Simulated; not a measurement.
# Re2P: candidate structures

Which of 2 starting structures gives the lowest energy for Re2P? Each is relaxed alike.

Method: DFT PBE, scalar-relativistic, plane waves, PAW.

1 further run of the same task is left out (it didn't finish).

## (1) The system as given

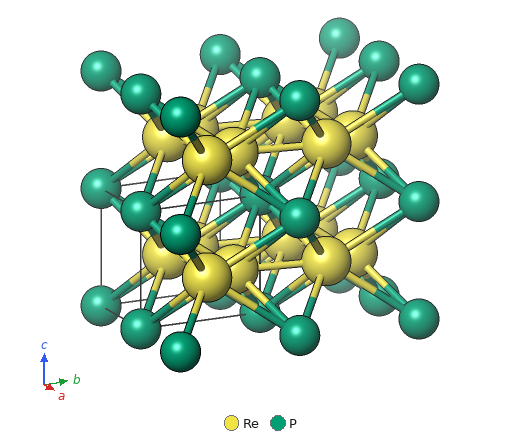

The starting structure, seen slightly off an axis (rhenium yellow, phosphorus teal). 2×2×2 cells are drawn. Atoms on the faces are drawn again on the opposite ones.

Structure file:

```
CELL_PARAMETERS angstrom
4.01916 0.00000 0.00000
-2.00958 3.48070 0.00000
0.00000 0.00000 2.88224
ATOMIC_POSITIONS crystal
Re 0.33333 0.66667 0.47830
Re 0.66667 0.33333 0.52170
P 0.00000 0.00000 0.00000
```

This is candidate A: YCd2 type (P-3m1, No. 164).

## (2) Quick check of gap, pressure and forces (candidate A)

File input.yaml:

```yaml
crystal:
  lattice:
    - [4.0191624061, 0.0, 0.0]
    - [-2.009581203, 3.4806967456, 0.0]
    - [0.0, 0.0, 2.8822373245]
  atoms:
    - { symbol: Re, position: [0.3333333333, 0.6666666667, 0.4783] }
    - { symbol: Re, position: [0.6666666667, 0.3333333333, 0.5217] }
    - { symbol: P, position: [0.0, 0.0, 0.0] }
basis:
  ecutwfc: 420
kpoints:
  mp_grid: { grid: [6, 6, 6] }
hamiltonian:
  xc: pbe
scf:
  occupations: { method: gaussian, width: 0.1 }
  lower_state_search: "off"
output:
  forces: true
  stress: true
  eigenvalues: true
```

The run is started by

```console
$ dft run input.yaml --threads 1 --pin off --max-ram 2560MiB --backend cpu --events-out ev --progress --plain --runs-dir out
```

The log of the run, shortened:

```text
[...]
SCF converged after 6 iterations
Free energy (F): -22488.342557 eV
[...]
E sigma→0 (E₀):  -22488.337726 eV
Entropy (-TS):   -0.009661 eV (-3.220 meV/atom)
Fermi energy:    22.612669 eV
[...]
--- Forces (eV/Å), atoms counted from 1 ---
  atom   1  Re     0.00000000    -0.00000000    -0.67425017
  atom   2  Re    -0.00000000     0.00000000     0.67425017
  atom   3  P      0.00000000     0.00000000     0.00000000
[...]
--- Stress (GPa, compression-positive) ---
       61.542729       0.000000      -0.000000
        0.000000      61.542729       0.000000
       -0.000000       0.000000      20.843224
  P = ⅓ Tr σ = 47.9762 GPa (479.762 kbar)
--- Band table (eV; the first three rows and the last of 34) ---
  k-point 0: bands = ["-57.7965", "-57.3508", "-20.6316", "-20.6316", "-19.6419", "-19.1619", "-18.7830", "-18.7830", "7.7658", "16.2184", "16.2184", "16.4831", "19.7265", "20.4665", "20.4665", "20.6496", "20.6496", "21.6287", "23.7120", "23.9911", "23.9911", "26.6790"]
[...]
```

Run time: 1.7 s. Hardware: 1 thread of Arm Neoverse V1, shared host; peak memory 0.3 GiB.

From the probe: pressure 48.0 GPa, largest force 0.67 eV/Å, gap on this mesh none (metal). Stress or forces are large, so a loose relaxation on a coarse mesh comes first.

## (3) A loose first relaxation (candidate A)

Changes to input.yaml since step 2:

```diff
@@ -22 +22,6 @@
   eigenvalues: true
+relax:
+  adjacent_minimum: "off"
+  f_tol: 0.04
+  max_steps: 70
+  cell: { stress_tol: 0.4 }
```

The run is started by

```console
$ dft run input.yaml --threads 1 --pin off --max-ram 2560MiB --backend cpu --events-out ev --progress --plain --runs-dir out
```

The log of the run:

```text
Warning: RAYON_NUM_THREADS=1 ignored (pool sized by the plan → 1); use --threads N
Engine: dft, aarch64-unknown-linux-gnu
Pseudopotentials: kind: paw
Pseudopotential: Re, paw, valence charge 15, recommended cutoff 420 eV (normal), Re.paw
Pseudopotential: P, paw, valence charge 5, recommended cutoff 420 eV (normal), P.paw
Functional definition: PBE
  parameter kappa = 0.804
  parameter beta = 0.06672455060314922
  exchange = pbe_x(kappa = kappa, mu = beta*pi^2/3)
  correlation = pbe_c(beta = beta)
Crystal: 3 atoms, lattice volume = 40.321 Å³
Basis set: ecut = 420 eV, 777 PW (Γ), exchange–correlation on 54×54×40 points (8 copies of the dense FFT grid, shifted against one another)
Bands: 22, of which v1, the nominal top of the filled ones, is band 18 counted from 1 (17 counted from 0)
Symmetry: 12 space group operations
Space group: P-3m1 (ITA 164), of the structure as read, at distance tolerance 3.4e-5 Å
k-points: 34 of 216
Non-local potential: Re, projectors of the file, l = 0: 3, l = 1: 2, l = 2: 2, l = 3: 1
Non-local potential: P, projectors of the file, l = 0: 2, l = 1: 2, l = 2: 2
PAW form: soft (Blöchl's): semilocal exchange-correlation on the pseudo side does not see the compensation charge
PAW one-centre angular grid: Re, 590 points (default); XC on 64 Gauss nodes
PAW one-centre angular grid: P, 110 points (default); XC on 64 Gauss nodes
Initial density: superposition of atomic densities (neutral atoms: chi_scale 0, normalization atom), corrected by the library's trained network
Initial wavefunctions: pseudopotential atomic-orbital guess
Functional: x = pbe(κ = 0.804, μ = 0.2195149727645171), c = pbe(β = 0.06672455060314922)
SCF iter   1: F=—  HF=-22488.350044 eV  |F-HF|=—  |Δ(HF+E_count)|=         —  Δρ=9.04e-3  dr2=2.74e-2  ethr=1.77e-3  ⟨swp⟩=5.0  Hψ=3339  notcnv=0
preconditioner: auto → none  [metal: Δε(μ)=0.023 eV  Ē_g=7.255 eV  σ=0.100 eV  W_gap=0.13  n_scr=8 (ndim 8)  ℏωp=25.5 eV  f_vac=0.000  D(μ)=2.10/eV (n_scr^D=20)  sad-step TF]
SCF iter   2: F=—  HF=-22488.345259 eV  |F-HF|=—  |Δ(HF+E_count)|=   4.79e-3  Δρ=5.26e-3  dr2=9.70e-3  ethr=7.83e-5  ⟨swp⟩=1.0  Hψ=1021  notcnv=0
SCF iter   3: F=—  HF=-22488.342603 eV  |F-HF|=—  |Δ(HF+E_count)|=   2.66e-3  Δρ=3.02e-4  dr2=1.95e-5  ethr=2.77e-5  ⟨swp⟩=2.0  Hψ=1063  notcnv=0
SCF iter   4: F=—  HF=-22488.342557 eV  |F-HF|=—  |Δ(HF+E_count)|=   4.55e-5  Δρ=9.00e-5  dr2=2.36e-6  ethr=5.56e-8  ⟨swp⟩=2.0  Hψ=1287  notcnv=0
iter 5 did not close the SCF: its close was put off for the readings that it lacked (scf_convergence_deferred on its scf_iter line)
SCF iter   5: F=-22488.342557 eV  HF=-22488.342557 eV  |F-HF|=6.11e-8  |Δ(HF+E_count)|=   5.04e-7  Δρ=1.45e-5  dr2=8.37e-8  ethr=6.75e-9  ⟨swp⟩=2.7  Hψ=1278  notcnv=0
SCF iter   6: F=-22488.342557 eV  HF=-22488.342557 eV  |F-HF|=1.06e-10  |Δ(HF+E_count)|=   1.60e-8  Δρ=2.67e-6  dr2=1.02e-9  ethr=2.39e-10  ⟨swp⟩=2.7  Hψ=2595  notcnv=0
SCF 1 converged in 6 iterations: F = -22488.342557 eV  dr2 = 1.02e-9
relax step   1: F+E_penalty+E_count = -22488.34255693 eV  Δ(F+E_penalty+E_count) = +0.000e0 eV  max|allowed force component| = 6.743e-1 eV/Å  Δτ_max = 0.0000 Å  P = +47.976 GPa  Ω = 40.321 Å³  (6 SCF iters, dr2 threshold 1.00e-7 eV, accepted)
Crystal: 3 atoms, lattice volume = 45.132 Å³
Basis set: ecut = 420 eV, 879 PW (Γ), exchange–correlation on 54×54×40 points (8 copies of the dense FFT grid, shifted against one another)
Initial density: handed on by an earlier stage of this run
Initial wavefunctions: those handed on with the density
iter 1 solved again at ethr=2.12e-4 eV; its pass at ethr=3.10e-3 eV (dr2=7.41e-2 eV) is discarded
SCF iter   1: F=—  HF=-22489.283065 eV  |F-HF|=—  |Δ(HF+E_count)|=         —  Δρ=1.14e-2  dr2=7.55e-2  ethr=2.12e-4  ⟨swp⟩=1.0  Hψ=4021  notcnv=0
preconditioner: auto → none  [insulator: Δε(μ)=0.153 eV  Ē_g=6.419 eV  σ=0.100 eV  W_gap=0.72  n_scr=8 (ndim 8)  ℏωp=24.1 eV  f_vac=0.000  D(μ)=1.21/eV (n_scr^D=8)  ε∞_Penn≈15.1]
SCF iter   2: F=—  HF=-22489.262124 eV  |F-HF|=—  |Δ(HF+E_count)|=   2.09e-2  Δρ=3.87e-3  dr2=4.70e-3  ethr=2.12e-4  ⟨swp⟩=2.1  Hψ=1062  notcnv=0
SCF iter   3: F=—  HF=-22489.261301 eV  |F-HF|=—  |Δ(HF+E_count)|=   8.22e-4  Δρ=1.00e-3  dr2=1.26e-4  ethr=1.34e-5  ⟨swp⟩=2.1  Hψ=986  notcnv=0
SCF iter   4: F=—  HF=-22489.261299 eV  |F-HF|=—  |Δ(HF+E_count)|=   2.31e-6  Δρ=1.31e-4  dr2=2.55e-6  ethr=3.61e-7  ⟨swp⟩=2.7  Hψ=1326  notcnv=0
iter 5 did not close the SCF: its close was put off for the readings that it lacked (scf_convergence_deferred on its scf_iter line)
SCF iter   5: F=-22489.261300 eV  HF=-22489.261300 eV  |F-HF|=3.25e-8  |Δ(HF+E_count)|=   1.22e-6  Δρ=1.78e-5  dr2=7.97e-8  ethr=7.28e-9  ⟨swp⟩=2.8  Hψ=1132  notcnv=0
SCF iter   6: F=-22489.261300 eV  HF=-22489.261300 eV  |F-HF|=4.52e-9  |Δ(HF+E_count)|=   4.43e-9  Δρ=3.22e-6  dr2=5.75e-9  ethr=2.28e-10  ⟨swp⟩=2.0  Hψ=2470  notcnv=0
the search or the solves at the SCF's close seem to have found levels that the self-consistency loop had missed (the run counts 1). By its estimate they hold under 1e-12 electrons; where the run keeps them, the occupations were computed again with them
SCF 2 converged in 6 iterations: F = -22489.261300 eV  dr2 = 5.75e-9
relax step   2: F+E_penalty+E_count = -22489.26130019 eV  Δ(F+E_penalty+E_count) = -9.187e-1 eV  max|allowed force component| = 4.446e-1 eV/Å  Δτ_max = 0.0230 Å  P = +7.914 GPa  Ω = 45.132 Å³  energy of the carried Pulay correction = -3.715e-3 eV  (6 SCF iters, dr2 threshold 3.00e-7 eV, accepted)
Crystal: 3 atoms, lattice volume = 45.912 Å³
Basis set: ecut = 420 eV, 891 PW (Γ), exchange–correlation on 54×54×40 points (8 copies of the dense FFT grid, shifted against one another)
iter 1 solved again at ethr=3.74e-5 eV; its pass at ethr=3.10e-3 eV (dr2=1.31e-2 eV) is discarded
SCF iter   1: F=—  HF=-22489.369655 eV  |F-HF|=—  |Δ(HF+E_count)|=         —  Δρ=7.84e-3  dr2=1.22e-2  ethr=3.74e-5  ⟨swp⟩=1.1  Hψ=3953  notcnv=0
preconditioner: auto → none  [metal: Δε(μ)=0.051 eV  Ē_g=6.230 eV  σ=0.100 eV  W_gap=0.27  n_scr=8 (ndim 8)  ℏωp=23.9 eV  f_vac=0.000  D(μ)=2.59/eV (n_scr^D=26)]
SCF iter   2: F=—  HF=-22489.367662 eV  |F-HF|=—  |Δ(HF+E_count)|=   1.99e-3  Δρ=3.65e-3  dr2=1.72e-3  ethr=3.47e-5  ⟨swp⟩=2.1  Hψ=951  notcnv=0
SCF iter   3: F=—  HF=-22489.367557 eV  |F-HF|=—  |Δ(HF+E_count)|=   1.05e-4  Δρ=5.94e-4  dr2=4.38e-5  ethr=4.93e-6  ⟨swp⟩=1.0  Hψ=748  notcnv=0
SCF iter   4: F=—  HF=-22489.367596 eV  |F-HF|=—  |Δ(HF+E_count)|=   3.93e-5  Δρ=5.50e-5  dr2=5.93e-7  ethr=1.25e-7  ⟨swp⟩=2.4  Hψ=1147  notcnv=0
iter 5 did not close the SCF: its close was put off for the readings that it lacked (scf_convergence_deferred on its scf_iter line)
SCF iter   5: F=-22489.367596 eV  HF=-22489.367596 eV  |F-HF|=1.48e-8  |Δ(HF+E_count)|=  8.48e-10  Δρ=1.26e-5  dr2=3.99e-8  ethr=1.69e-9  ⟨swp⟩=2.1  Hψ=1105  notcnv=0
SCF iter   6: F=-22489.367596 eV  HF=-22489.367596 eV  |F-HF|=3.64e-11  |Δ(HF+E_count)|=  3.67e-10  Δρ=1.95e-6  dr2=6.48e-10  ethr=1.14e-10  ⟨swp⟩=2.0  Hψ=2285  notcnv=0
SCF 3 converged in 6 iterations: F = -22489.367596 eV  dr2 = 6.48e-10
relax step   3: F+E_penalty+E_count = -22489.36759616 eV  Δ(F+E_penalty+E_count) = -1.063e-1 eV  max|allowed force component| = 8.671e-1 eV/Å  Δτ_max = 0.0422 Å  P = +0.889 GPa  Ω = 45.912 Å³  energy of the carried Pulay correction = -4.280e-3 eV  (6 SCF iters, dr2 threshold 3.00e-7 eV, accepted)
[... from here on, the SCF cycles and remarks between the steps are left out ...]
relax step   4: F+E_penalty+E_count = -22489.53268734 eV  Δ(F+E_penalty+E_count) = -1.651e-1 eV  max|allowed force component| = 1.348e0 eV/Å  Δτ_max = 0.1951 Å  P = -13.398 GPa  Ω = 47.270 Å³  energy of the carried Pulay correction = -5.237e-3 eV  (6 SCF iters, dr2 threshold 3.00e-7 eV, accepted)
relax step   5: F+E_penalty+E_count = -22490.22665260 eV  Δ(F+E_penalty+E_count) = -6.940e-1 eV  max|allowed force component| = 2.087e0 eV/Å  Δτ_max = 0.1978 Å  P = -24.744 GPa  Ω = 47.583 Å³  energy of the carried Pulay correction = -5.453e-3 eV  (6 SCF iters, dr2 threshold 3.00e-7 eV, accepted)
relax step   6: F+E_penalty+E_count = -22490.84195868 eV  Δ(F+E_penalty+E_count) = -6.153e-1 eV  max|allowed force component| = 1.001e0 eV/Å  Δτ_max = 0.1948 Å  P = -24.144 GPa  Ω = 46.485 Å³  energy of the carried Pulay correction = -4.687e-3 eV  (6 SCF iters, dr2 threshold 3.00e-7 eV, accepted)
relax step   7: F+E_penalty+E_count = -22491.46663028 eV  Δ(F+E_penalty+E_count) = -6.247e-1 eV  max|allowed force component| = 1.360e0 eV/Å  Δτ_max = 0.1416 Å  P = -0.504 GPa  Ω = 42.418 Å³  energy of the carried Pulay correction = -1.672e-3 eV  (6 SCF iters, dr2 threshold 3.00e-7 eV, accepted)
relax step   8: F+E_penalty+E_count = -22491.60990430 eV  Δ(F+E_penalty+E_count) = -1.433e-1 eV  max|allowed force component| = 7.576e-1 eV/Å  Δτ_max = 0.1568 Å  P = +13.101 GPa  Ω = 40.173 Å³  energy of the carried Pulay correction = +1.211e-4 eV  (6 SCF iters, dr2 threshold 3.00e-7 eV, accepted)
relax step   9: F+E_penalty+E_count = -22491.70058263 eV  Δ(F+E_penalty+E_count) = -9.068e-2 eV  max|allowed force component| = 5.173e-2 eV/Å  Δτ_max = 0.0754 Å  P = -6.809 GPa  Ω = 43.178 Å³  energy of the carried Pulay correction = -2.258e-3 eV  (6 SCF iters, dr2 threshold 3.00e-7 eV, accepted)
relax step  10: F+E_penalty+E_count = -22491.73526765 eV  Δ(F+E_penalty+E_count) = -3.469e-2 eV  max|allowed force component| = 5.231e-4 eV/Å  Δτ_max = 0.0117 Å  P = +0.187 GPa  Ω = 41.903 Å³  energy of the carried Pulay correction = -1.270e-3 eV  (6 SCF iters, dr2 threshold 3.00e-7 eV, accepted)
relax step  11: F+E_penalty+E_count = -22491.73622504 eV  Δ(F+E_penalty+E_count) = -9.574e-4 eV  max|allowed force component| = 5.799e-3 eV/Å  Δτ_max = 0.0000 Å  P = -0.006 GPa  Ω = 41.965 Å³  energy of the carried Pulay correction = -1.318e-3 eV  (6 SCF iters, dr2 threshold 3.00e-7 eV, accepted)
Basis set: ecut = 420 eV, 825 PW (Γ), exchange–correlation on 60×60×40 points (8 copies of the dense FFT grid, shifted against one another)
Initial wavefunctions: pseudopotential atomic-orbital guess (no wavefunctions were taken with the density)
iter 1 solved again at ethr=3.39e-8 eV; its pass at ethr=3.10e-3 eV (dr2=1.19e-5 eV) is discarded
SCF iter   1: F=—  HF=-22491.737611 eV  |F-HF|=—  |Δ(HF+E_count)|=         —  Δρ=1.66e-4  dr2=1.37e-6  ethr=3.39e-8  ⟨swp⟩=3.2  Hψ=5402  notcnv=0
preconditioner: auto → none  [metal: Δε(μ)=0.056 eV  Ē_g=6.918 eV  σ=0.100 eV  W_gap=0.30  n_scr=8 (ndim 8)  ℏωp=25.0 eV  f_vac=0.000  D(μ)=1.82/eV (n_scr^D=8)]
SCF iter   2: F=—  HF=-22491.737612 eV  |F-HF|=—  |Δ(HF+E_count)|=   1.04e-6  Δρ=7.92e-5  dr2=2.76e-7  ethr=3.92e-9  ⟨swp⟩=2.0  Hψ=1259  notcnv=0
SCF iter   3: F=—  HF=-22491.737612 eV  |F-HF|=—  |Δ(HF+E_count)|=   6.34e-7  Δρ=6.67e-6  dr2=4.43e-9  ethr=7.88e-10  ⟨swp⟩=2.1  Hψ=1308  notcnv=0
iter 4 did not close the SCF: its close was put off for the readings that it lacked (scf_convergence_deferred on its scf_iter line)
SCF iter   4: F=-22491.737612 eV  HF=-22491.737612 eV  |F-HF|=3.64e-11  |Δ(HF+E_count)|=   6.14e-9  Δρ=1.37e-6  dr2=2.93e-10  ethr=1.27e-11  ⟨swp⟩=2.3  Hψ=1163  notcnv=0
iter 5 did not close the SCF: its close was put off for the readings that it lacked (scf_convergence_deferred on its scf_iter line)
SCF iter   5: F=-22491.737612 eV  HF=-22491.737612 eV  |F-HF|=3.64e-12  |Δ(HF+E_count)|=  1.20e-10  Δρ=1.88e-7  dr2=9.45e-12  ethr=1.00e-12  ⟨swp⟩=2.0  Hψ=1056  notcnv=0
SCF iter   6: F=-22491.737612 eV  HF=-22491.737612 eV  |F-HF|=7.28e-12  |Δ(HF+E_count)|=  7.28e-12  Δρ=2.04e-8  dr2=9.93e-14  ethr=1.00e-12  ⟨swp⟩=1.7  Hψ=1734  notcnv=0
SCF 12 converged in 6 iterations: F = -22491.737612 eV  dr2 = 9.93e-14
relax step  12: F+E_penalty+E_count = -22491.73761229 eV  Δ(F+E_penalty+E_count) = -1.387e-3 eV  max|allowed force component| = 5.686e-3 eV/Å  Δτ_max = 0.0000 Å  P = +0.003 GPa  Ω = 41.965 Å³  stress off target by 2.08e-1 GPa  SCF on the basis re-selected at this cell (its energy is not comparable with the rows above)  (6 SCF iters)
basis re-selected at this cell: Δ(F+E_penalty+E_count) = -1.387e-3 eV, ΔP = +0.009 GPa vs the last step (what re-selecting the basis moved, of the pressure what is left beyond the Pulay correction that the steps carried, after the strain that the cell walked since its last selection, with what the two solves' SCF thresholds leave and, on support functions, any second-order correction that the steps lacked; it is no measure of the basis error at this ecutwfc). The dense FFT grid was sized anew with the basis: this SCF ran on 30×30×20 points, the steps before it on 27×27×20, so part of this shift can come from that change (see relax.cell in the input reference). This SCF's stress stands 2.08e-1 GPa from its target on what of the cell is left free (relax.cell.stress_tol is 4.00e-1 GPa) and its largest allowed force component is 5.69e-3 eV/Å (relax.f_tol is 4.00e-2 eV/Å): within both
SCF converged after 6 iterations
Free energy (F): -22491.737612 eV
Harris-Foulkes:  -22491.737612 eV  (|F-HF|=7.28e-12)
Internal energy: -22491.728491 eV  (E = F + TS)
E sigma→0 (E₀):  -22491.733051 eV
Entropy (-TS):   -0.009122 eV (-3.041 meV/atom)
Fermi energy:    21.262226 eV
--- Per-component energies (eV) ---
  E_band       = -170.375869
  E_kinetic    = 1158.095726
  E_local      = -1932.451127  (includes V_loc(G=0)·N_el)
  E_nonlocal   = 131.225102
  E_hartree    = 719.277585
  E_xc         = -871.209190
  E_vxc        = -671.579681  (∫ρ·V_xc dr)
  E_paw        = -17887.544913  (= ΣΔE_a)
  E_vpaw       = -294.220919  (= ΣTr[D̂ρ^β])
  E_aug_tail   = -0.000136  (compensation charges beyond the density's cutoff)
  E_ewald      = -3809.121538
  E_smearing   = -0.009122  (= −TS)
  E_closure    = -0.000000  (closes the sum)
  Σ components = -22491.737612   (vs F -22491.737612, Δ=0.00e0)
--- Forces (eV/Å), atoms counted from 1 ---
  atom   1  Re    -0.00000000    -0.00000000     0.00568568
  atom   2  Re     0.00000000     0.00000000    -0.00568568
  atom   3  P     -0.00000000    -0.00000000     0.00000000
  max |Σ_I F_I| component: 4.63e-18 eV/Å
--- Stress (GPa, compression-positive) ---
        0.109209      -0.000000       0.000000
       -0.000000       0.109209       0.000000
        0.000000       0.000000      -0.208440
  P = ⅓ Tr σ = 0.0033 GPa (0.033 kbar)
--- Band table (eV; the first three rows and the last of 34) ---
  k-point 0: bands = ["-58.8928", "-58.7865", "-21.0577", "-21.0577", "-20.7176", "-20.5160", "-20.5160", "-20.3965", "6.8161", "14.4135", "14.4135", "15.3020", "17.1134", "19.0034", "19.0034", "20.2522", "20.2522", "22.7566", "23.2169", "23.2169", "24.4215", "26.3557"]
  k-point 1: bands = ["-58.8792", "-58.7864", "-21.0104", "-21.0104", "-20.8233", "-20.5483", "-20.5375", "-20.5375", "7.3282", "14.4286", "14.4286", "15.7565", "18.0844", "18.0844", "18.2200", "20.2080", "20.2080", "21.8508", "23.0634", "23.4279", "23.4279", "26.4767"]
  k-point 2: bands = ["-58.8475", "-58.7907", "-21.0146", "-20.8918", "-20.8918", "-20.8591", "-20.6044", "-20.6044", "8.6742", "14.4512", "14.4512", "14.9363", "16.6444", "16.6444", "20.5402", "20.5402", "21.2168", "21.7797", "23.2521", "23.2521", "23.8371", "26.1797"]
  k-point 33: bands = ["-58.8121", "-58.8121", "-21.2389", "-21.2389", "-20.8229", "-20.6678", "-20.5520", "-20.5520", "10.4465", "14.1594", "14.5487", "14.5487", "18.2072", "18.4428", "18.9141", "18.9141", "20.1020", "20.1020", "23.3620", "23.3620", "23.8489", "24.2624"]
--- Relaxed structure (11 steps of the walk, 11 accepted, 1 SCFs on fresh bases) ---
  F+E_penalty+E_count = -22491.73761229 eV   max|allowed force component| = 5.686e-3 eV/Å   (the final SCF, on the basis selected at the relaxed cell)
  cell:  # Å, volume = 41.9645 Å³
    - [4.1403587852732695, -2.973790252259805e-11, -3.611144767693808e-18]
    - [-2.0701793926108807, 3.5856558888436, 5.821182044926976e-18]
    - [-2.589638133993812e-18, 3.325179092505946e-18, 2.826675119783912]
  atoms:
    - { symbol: Re, position: [0.33333333333333337, 0.6666666666666666, 0.23493233198839286] }
    - { symbol: Re, position: [0.6666666666666667, 0.33333333333333326, 0.7650676680116067] }
    - { symbol: P, position: [-2.41229825084592e-34, 9.04520189092818e-34, 5.939614041467559e-34] }
```

It took 24 s on 1 thread of Arm Neoverse V1, shared host; peak memory 0.32 GiB.

Relaxation path:

| step | E - E(step 1) (eV/cell) | largest force component (eV/Å) | pressure (GPa) | volume (Å³) |
| --- | --- | --- | --- | --- |
| 1 | 0.0000 | 0.6743 | 47.98 | 40.32 |
| 2 | -0.9187 | 0.4446 | 7.91 | 45.13 |
| 3 | -1.0250 | 0.8671 | 0.89 | 45.91 |
| 4 | -1.1901 | 1.3475 | -13.40 | 47.27 |
| 5 | -1.8841 | 2.0867 | -24.74 | 47.58 |
| 6 | -2.4994 | 1.0005 | -24.14 | 46.49 |
| 7 | -3.1241 | 1.3595 | -0.50 | 42.42 |
| 8 | -3.2673 | 0.7576 | 13.10 | 40.17 |
| 9 | -3.3580 | 0.0517 | -6.81 | 43.18 |
| 10 | -3.3927 | 0.0005 | 0.19 | 41.90 |
| 11 | -3.3937 | 0.0058 | -0.01 | 41.96 |
| 12 | -3.3951 | 0.0057 | 0.00 | 41.96 |

Step 1 is the start. Step 12 repeats the geometry before it on a plane-wave basis chosen anew for that cell, so its energy need not be comparable with the rows above.

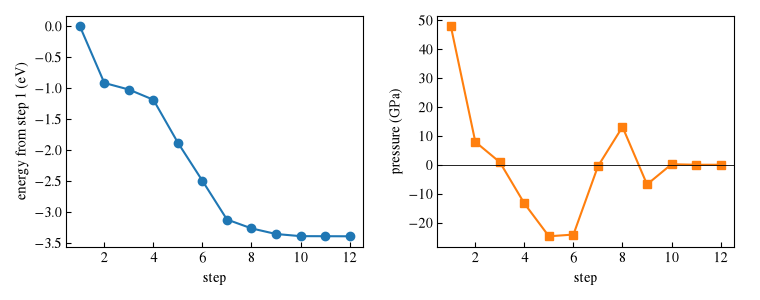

Energy and pressure along the relaxation.

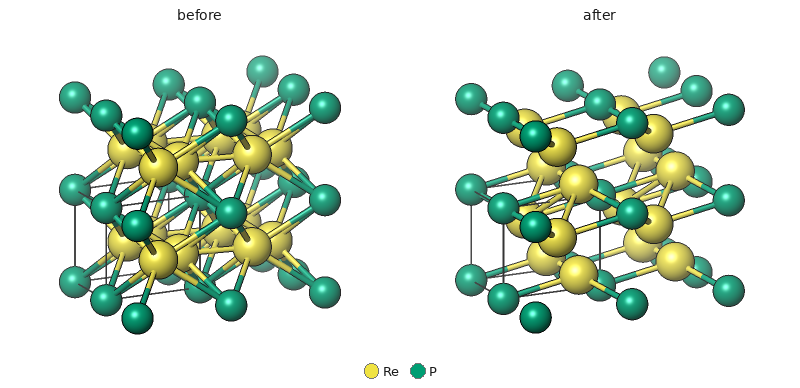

Before and after, at one scale.

|  | before | after | change |
| --- | --- | --- | --- |
| a (Å) | 4.019 | 4.140 | +3.0 % |
| b (Å) | 4.019 | 4.140 | +3.0 % |
| c (Å) | 2.882 | 2.827 | -1.9 % |
| volume (Å³/atom) | 13.44 | 13.99 | +4.1 % |
| shortest distance (Å) | 2.324 | 2.481 | +6.8 % |
| space group (0.01 Å) | P-3m1 | P-3m1 | same |

Forces and stress were held to the start's 12 operations: a distortion of lower symmetry was not tested.

(Part 1 of 4 ends here.)
